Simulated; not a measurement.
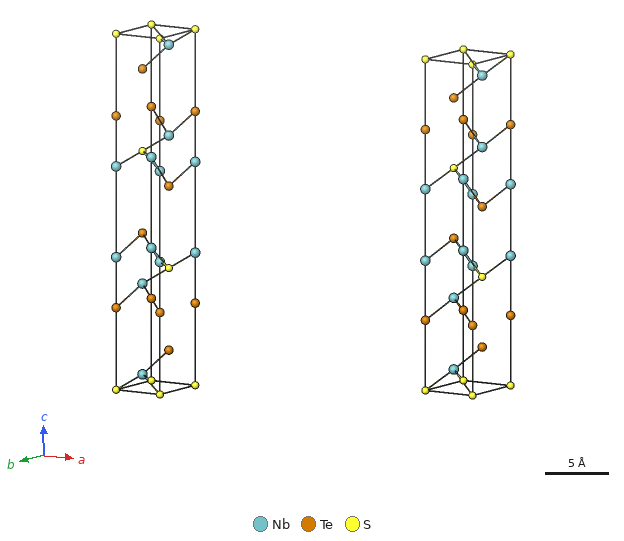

Two geometries of crystalline Nb2Te2S (a generated structure, set up in R-3m) (coarse preliminary run), drawn at one scale. One is the start of a relaxation, the other its converged end. Style: ball-and-stick. Shown: the conventional cell (3 times the calculation's cell), from a free direction. Lengths and directions refer to the drawn axes.

Level of theory: DFT PBE, scalar-relativistic, plane waves, PAW. Settings: plane-wave cutoff 420 eV; k-point mesh 6 × 6 × 6; occupations gaussian; smearing width 0.1 eV; collinear spin; cell and atoms relaxed; force threshold 0.04 eV/Å; at most 70 steps.

Question: Which geometry has the lower energy?

Answer: The left one is the relaxed one. The largest moves relative to the cell, 0.59 Å, are those of Nb atoms. Largest moves by element: Nb 0.59 Å, Te 0.56 Å. S stays in place. The drawn cell changes as follows: a = b 4.029 → 3.740 Å (−7.2 %), c 28.007 → 30.106 Å (+7.5 %); the volume changes by −7.3 %. Among the contacts that change: Te–Te 3.443 → 4.409 Å, Nb–Nb 4.026 → 3.196 Å, Nb–S 2.848 → 2.460 Å, Nb–Te 2.914 → 2.888 Å. Among the angles between lasting bonds that change: Te–Nb–S 178.2° → 167.0°, Nb–S–Nb 90.0° → 99.0°, S–Nb–S 90.0° → 99.0°. The space group stays R-3m (No. 166). After 7 accepted moves (8 points after the start) the energy has fallen by 2.321 eV per cell of the calculation. The largest force component goes from 1.4 to 0.0093 eV/Å. The pressure goes from −10.87 to 0.16 GPa. At 1 point the geometry stayed and the basis and grid were re-selected for the new cell (energy shift of 0.7 meV per cell of the calculation at most each time).

Limits of the set-up: layers or molecules are held without a dispersion correction, so their spacing is unreliable.

Cost: the PBE cell relaxation behind this (5 atoms in its input) needed 92 s on one thread of Intel Xeon 6975P-C (Granite Rapids), with a peak memory of 0.63 GiB. The command was `dft run input.yaml --threads 1 --pin off --max-ram 2560MiB --backend cpu --events-out ev --progress --plain --runs-dir out`. The host was shared with other jobs. The program was a development build.
